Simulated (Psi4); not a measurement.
**Be2O2 ((BeO)2 ring): BCCD/pcseg-0 (sfX2C)**

What is the energy difference between two shapes of Be2O2 ((BeO)2 ring) at BCCD/pcseg-0 (sfX2C)? 

The results are computed with Psi4 1.11.

2 further runs of the same task are left out: 2 set aside as unsound or not needed.

## 1. The molecule

Be2O2 has 4 atoms, charge 0, and is taken as a singlet. Geometry: a GFN2-xTB relaxation, a rough one for these elements and not checked as a minimum.

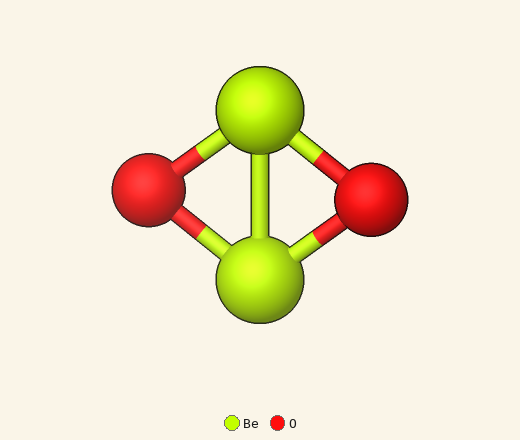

The structure, seen from a chosen angle (beryllium green, oxygen red).

## 2. A single-point energy at BCCD/pcseg-0 (sfX2C)

File be2o2.dat:

```
memory 1.6 GB

molecule geom {
  Be
  O 1 r2
  Be 2 r3 1 a3
  O 1 r4 2 a4 3 d4

  r2 = 1.504339
  r3 = 1.504381
  a3 = 74.24042
  r4 = 1.504104
  a4 = 105.77913
  d4 = 0.01645
}

set {
  scf_type pk
  freeze_core true
  relativistic x2c
}

E = energy('bccd/pcseg-0')
```

Started as:

```
psi4 be2o2.dat be2o2.out -n 1
```

be2o2.out:

```text
[...]
  Running in c1 symmetry.
[...]
  Nuclear repulsion =   63.803929030711110
[...]
  Multiplicity = 1
[...]
  Nalpha       = 12
  Nbeta        = 12
[...]
    Number of basis functions: 30
[...]
    WARNING: The X2C and Dirac Hamiltonians have substatially different eigenvalues!
             This is probably caused by the recontraction of the basis set.
[...]
   @RHF iter   1:  -178.37237549583378   -1.16123e+00   2.71477e-02 ADIIS/DIIS
[...]
   @RHF iter  11:  -178.64273879973075   -1.13687e-12   3.85109e-09 DIIS
[...]
    Orbital Energies [Eh]
    ---------------------
    Doubly Occupied:
       1A    -20.507028     2A    -20.506959     3A     -4.776067
       4A     -4.774429     5A     -1.263644     6A     -1.210144
       7A     -0.553448     8A     -0.500639     9A     -0.500390
      10A     -0.496485    11A     -0.433200    12A     -0.409529
[...]
  @RHF Final Energy:  -178.64273879973075
   => Energetics <=
    Nuclear Repulsion Energy =             63.8039290307111102
    One-Electron Energy =                -373.0294103480607646
    Two-Electron Energy =                 130.5827425176188967
    Total Energy =                       -178.6427387997307505
[...]
 Multipole Moments:
 ------------------------------------------------------------------------------------
     Multipole            Electronic (a.u.)      Nuclear  (a.u.)        Total (a.u.)
 ------------------------------------------------------------------------------------
 L = 1.  Multiply by 2.5417464519 to convert [e a0] to [Debye]
 Dipole X            :          0.0011103           -0.0002549            0.0008554
 Dipole Y            :         -0.0012558            0.0002491           -0.0010067
 Dipole Z            :          0.0012382           -0.0002568            0.0009814
 Magnitude           :                                                    0.0016457
[...]
      * MP2 total energy                      = -178.931133311714774
[...]
      * CCSD total energy                     = -178.926796353865683
[...]
      * MP2 total energy                      = -178.950869526237256
[...]
      * CCSD total energy                     = -178.924652761421328
[...]
      * MP2 total energy                      = -178.950889684363233
[...]
      * CCSD total energy                     = -178.924651537601534
[...]
```

Wall time 26 s (1 thread of AMD EPYC 7B13 (Zen 3), shared host); peak memory 0.19 GiB.

## 3. The distorted shape

File input.in:

```
memory 1.6 GB

molecule geom {
  0 1
  Be    -0.71538795    -0.92311420    -1.00992633
  O      2.03019703    -0.55570798    -1.09759073
  Be     0.76853083     1.20835513     1.31412311
  O     -1.74568175     0.76913932     1.20260470
  units au
}

set scf_type pk
set freeze_core true
set relativistic x2c

energy('bccd/pcseg-0')
print_variables()
```

Started as:

```
psi4 -i input.in -o input.out -n 1
```

input.out:

```text
[...]
  Running in c1 symmetry.
[...]
  Nuclear repulsion =   63.169795677542048
[...]
  Multiplicity = 1
[...]
  Nalpha       = 12
  Nbeta        = 12
[...]
    Number of basis functions: 30
[...]
    WARNING: The X2C and Dirac Hamiltonians have substatially different eigenvalues!
             This is probably caused by the recontraction of the basis set.
[...]
   @RHF iter   1:  -178.33644542167676   -1.15177e+00   2.74732e-02 ADIIS/DIIS
[...]
   @RHF iter  12:  -178.61859459861859   -6.82121e-13   3.70492e-09 DIIS
[...]
    Orbital Energies [Eh]
    ---------------------
    Doubly Occupied:
       1A    -20.518745     2A    -20.502524     3A     -4.780156
       4A     -4.774342     5A     -1.274726     6A     -1.199034
       7A     -0.554993     8A     -0.529638     9A     -0.500354
      10A     -0.471858    11A     -0.429512    12A     -0.409908
[...]
  @RHF Final Energy:  -178.61859459861859
   => Energetics <=
    Nuclear Repulsion Energy =             63.1697956775420479
    One-Electron Energy =                -371.6852007340327191
    Two-Electron Energy =                 129.8968104578721068
    Total Energy =                       -178.6185945986185857
[...]
 Multipole Moments:
 ------------------------------------------------------------------------------------
     Multipole            Electronic (a.u.)      Nuclear  (a.u.)        Total (a.u.)
 ------------------------------------------------------------------------------------
 L = 1.  Multiply by 2.5417464519 to convert [e a0] to [Debye]
 Dipole X            :         -0.3114014            0.0751081           -0.2362933
 Dipole Y            :          0.0907447           -0.0233108            0.0674339
 Dipole Z            :          0.2640049           -0.0646587            0.1993461
 Magnitude           :                                                    0.3164186
[...]
      * MP2 total energy                      = -178.911143118592207
[...]
      * CCSD total energy                     = -178.906239023998666
[...]
      * MP2 total energy                      = -178.932198102360758
[...]
      * CCSD total energy                     = -178.903918151824627
[...]
      * MP2 total energy                      = -178.932231753229388
[...]
      * CCSD total energy                     = -178.903915907110530
[...]
```

Wall time 27 s (1 thread of AMD EPYC 7B13 (Zen 3), shared host); peak memory 0.19 GiB.

## 4. What came out

Level: BCCD/pcseg-0 (sfX2C), 4 core orbitals frozen.

| quantity | value |
| --- | --- |
| first shape: total energy | -178.92465 Eh |
| first shape: HOMO energy (Hartree–Fock orbitals) | -11.14 eV |
| first shape: LUMO energy (Hartree–Fock orbitals) | -0.11 eV |
| first shape: HOMO–LUMO gap (Hartree–Fock orbitals) | 11.03 eV |
| first shape: correlation energy (4 core orbitals frozen) | -281.9 mEh |
| distorted shape: total energy | -178.90392 Eh |
| distorted shape: HOMO energy (Hartree–Fock orbitals) | -11.15 eV |
| distorted shape: LUMO energy (Hartree–Fock orbitals) | -0.16 eV |
| distorted shape: HOMO–LUMO gap (Hartree–Fock orbitals) | 10.99 eV |
| distorted shape: correlation energy (4 core orbitals frozen) | -285.3 mEh |
| energy change with the atoms displaced | 0.564 eV |

In words: With the atoms displaced the energy rises by 0.56 eV (54.4 kJ/mol). The first shape isn't relaxed at this level, so the change isn't measured from a minimum.
